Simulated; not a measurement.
Run report: Cu, single-point calculation

The run: single-point calculation of Cu (1 atom in the cell). Method and program: DFT PBE, scalar-relativistic, plane waves, PAW, no spin polarisation.

It belongs to a series of runs on one base structure; here: volume 11.962 Å³/atom. Figures and captions count atoms from 1; the log counts them from 0 in places.

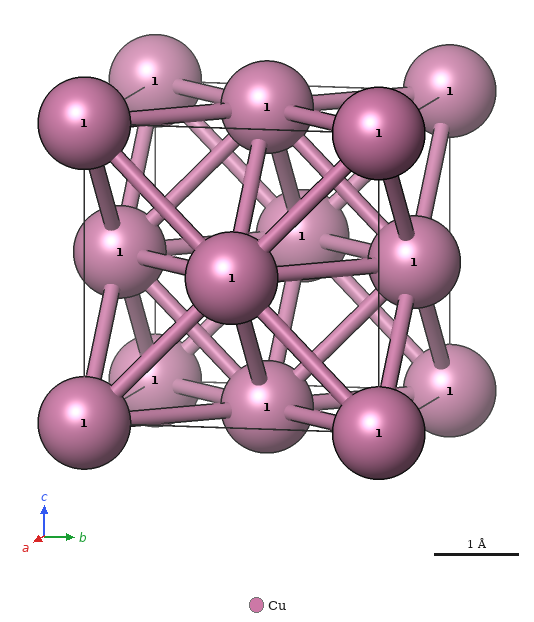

Figure 1. The structure (ball-and-stick view of the cell 4 times as large as that of the calculation, set on its symmetry axes, seen slightly off an axis; atoms are numbered from 1 in the order of the input). Near neighbours in the crystal (not all of them lie inside the picture): Cu has 12 Cu at 2.57 Å.

### The input
```yaml
crystal:
  lattice:
    - [0.0, 1.8152003087, 1.8152003087]
    - [1.8152003087, 0.0, 1.8152003087]
    - [1.8152003087, 1.8152003087, 0.0]
  atoms:
    - { symbol: Cu, position: [0.0, 0.0, 0.0] }
basis:
  ecutwfc: 600
  ecutrho_ratio: 5
kpoints:
  mp_grid: { grid: [10, 10, 10] }
hamiltonian:
  xc: pbe
scf:
  occupations: { method: gaussian, width: 0.05 }
output:
  forces: true
  stress: true
  eigenvalues: true
```

### What the program printed
```
Engine: dft, aarch64-unknown-linux-gnu
Pseudopotentials: kind: paw
Pseudopotential: Cu, paw, valence charge 19, recommended cutoff 420 eV (normal), Cu.paw
Functional definition: PBE
  parameter kappa = 0.804
  parameter beta = 0.06672455060314922
  exchange = pbe_x(kappa = kappa, mu = beta*pi^2/3)
  correlation = pbe_c(beta = beta)
Crystal: 1 atoms, lattice volume = 11.962 Å³
Basis set: ecut = 600 eV, 411 PW (Γ), exchange–correlation on 48×48×48 points (8 copies of the dense FFT grid, shifted against one another)
Bands: 14, of which v1, the nominal top of the filled ones, is band 10 counted from 1 (9 counted from 0)
Symmetry: 48 space group operations
Space group: Fm-3m (ITA 225), of the structure as read, at distance tolerance 2.3e-5 Å
k-points: 47 of 1000
Non-local potential: Cu, projectors of the file, l = 0: 3, l = 1: 2, l = 2: 3, l = 3: 1
PAW form: soft (Blöchl's): semilocal exchange-correlation on the pseudo side does not see the compensation charge
PAW one-centre angular grid: Cu, 590 points (default); XC on 64 Gauss nodes
Initial density: superposition of atomic densities (neutral atoms: chi_scale 0, normalization atom), corrected by the library's trained network
Initial wavefunctions: pseudopotential atomic-orbital guess
Functional: x = pbe(κ = 0.804, μ = 0.2195149727645171), c = pbe(β = 0.06672455060314922)
SCF iter   1: F=—  HF=-6625.163103 eV  |F-HF|=—  |Δ(HF+E_count)|=         —  Δρ=1.39e-3  dr2=1.09e-4  ethr=1.77e-3  ⟨swp⟩=5.7  Hψ=3356  notcnv=0
preconditioner: auto → none  [insulator: Δε(μ)=0.077 eV  Ē_g=16.869 eV  σ=0.050 eV  W_gap=0.60  n_scr=0 (ndim 8)  ℏωp=35.6 eV  f_vac=0.000  D(μ)=0.74/eV (n_scr^D=8)  ε∞_Penn≈5.5]
SCF iter   2: F=—  HF=-6625.163196 eV  |F-HF|=—  |Δ(HF+E_count)|=   9.35e-5  Δρ=7.19e-4  dr2=2.82e-5  ethr=5.72e-7  ⟨swp⟩=2.2  Hψ=1391  notcnv=0
SCF iter   3: F=—  HF=-6625.163204 eV  |F-HF|=—  |Δ(HF+E_count)|=   7.44e-6  Δρ=1.31e-4  dr2=1.13e-6  ethr=1.49e-7  ⟨swp⟩=1.7  Hψ=699  notcnv=0
iter 4 did not close the SCF: its close was put off for the readings that it lacked (scf_convergence_deferred on its scf_iter line)
SCF iter   4: F=-6625.163204 eV  HF=-6625.163204 eV  |F-HF|=5.27e-8  |Δ(HF+E_count)|=   3.36e-7  Δρ=3.45e-5  dr2=3.91e-8  ethr=5.95e-9  ⟨swp⟩=2.0  Hψ=874  notcnv=0
iter 5 did not close the SCF: its close was put off for the readings that it lacked (scf_convergence_deferred on its scf_iter line)
SCF iter   5: F=-6625.163204 eV  HF=-6625.163204 eV  |F-HF|=2.53e-10  |Δ(HF+E_count)|=   6.53e-8  Δρ=1.27e-6  dr2=7.69e-11  ethr=2.06e-10  ⟨swp⟩=2.0  Hψ=916  notcnv=0
SCF iter   6: F=-6625.163204 eV  HF=-6625.163204 eV  |F-HF|=9.09e-13  |Δ(HF+E_count)|=  2.73e-12  Δρ=3.26e-7  dr2=3.08e-12  ethr=1.00e-12  ⟨swp⟩=1.8  Hψ=2122  notcnv=0
SCF 1 converged in 6 iterations: F = -6625.163204 eV  dr2 = 3.08e-12
  greatest PAW one-centre occupation: 1.000 electrons in one spin orbital (limit 2), on the Cu atom at site 0 (counted from 0), in its partial waves of l = 0
SCF converged after 6 iterations
Free energy (F): -6625.163204 eV
Harris-Foulkes:  -6625.163204 eV  (|F-HF|=9.09e-13)
Internal energy: -6625.162264 eV  (E = F + TS)
E sigma→0 (E₀):  -6625.162734 eV
Entropy (-TS):   -0.000939 eV (-0.939 meV/atom)
Fermi energy:    16.365346 eV
--- Per-component energies (eV) ---
  E_band       = -363.885462
  E_kinetic    = 299.698440
  E_local      = -4074.478265  (includes V_loc(G=0)·N_el)
  E_nonlocal   = 390.683070
  E_hartree    = 1794.420305
  E_xc         = -89.444949
  E_vxc        = -115.420608  (∫ρ·V_xc dr)
  E_paw        = -1663.571220  (= ΣΔE_a)
  E_vpaw       = -453.208741  (= ΣTr[D̂ρ^β])
  E_aug_tail   = 0.000079  (compensation charges beyond the density's cutoff)
  E_ewald      = -3282.469724
  E_smearing   = -0.000939  (= −TS)
  E_closure    = 0.000000  (closes the sum)
  Σ components = -6625.163204   (vs F -6625.163204, Δ=0.00e0)
--- Forces (eV/Å), atoms counted from 1 ---
  atom   1  Cu    -0.00000000     0.00000000     0.00000000
  max |Σ_I F_I| component: 1.60e-31 eV/Å
--- Stress (GPa, compression-positive) ---
        0.113447      -0.000000       0.000000
       -0.000000       0.113447      -0.000000
        0.000000      -0.000000       0.113447
  P = ⅓ Tr σ = 0.1134 GPa (1.134 kbar)
--- Band table (eV; the first three rows and the last of 47) ---
  k-point 0: bands = ["-96.0516", "-53.3665", "-53.3665", "-53.3665", "7.1795", "13.5302", "13.5302", "13.5302", "14.3473", "14.3473", "38.9941", "41.3975", "41.3975", "41.3975"]
  k-point 1: bands = ["-96.0503", "-53.3763", "-53.3680", "-53.3680", "7.5390", "13.4572", "13.5940", "13.5940", "14.3248", "14.3248", "36.3775", "39.6616", "40.5058", "40.5058"]
  k-point 2: bands = ["-96.0471", "-53.4019", "-53.3719", "-53.3719", "8.5728", "13.3092", "13.6893", "13.6893", "14.3466", "14.3466", "31.2628", "39.1885", "39.4040", "39.4040"]
  k-point 46: bands = ["-96.0344", "-53.4437", "-53.4258", "-53.4062", "12.3310", "12.7009", "13.4188", "14.3830", "15.0544", "21.2881", "24.0680", "24.3239", "25.7370", "41.6525"]
```

### Key numbers

| quantity | value |
| --- | --- |
| outcome | converged |
| space group (tolerance 0.01 Å) | Fm-3m (225) |
| electrons treated | 19 |
| free energy | −6625.1632 eV |
| Fermi energy | 16.365 eV |
| gap on the k-point mesh | none (metallic) |
| pressure | 0.11 GPa |
| largest force (length of the vector) | under 0.001 eV/Å |
| hardware | 2 threads of an Arm (aarch64) CPU, shared host |
| wall time | 0.63 s (CPU time 1.1 s) |
| peak memory | 0.27 GiB |
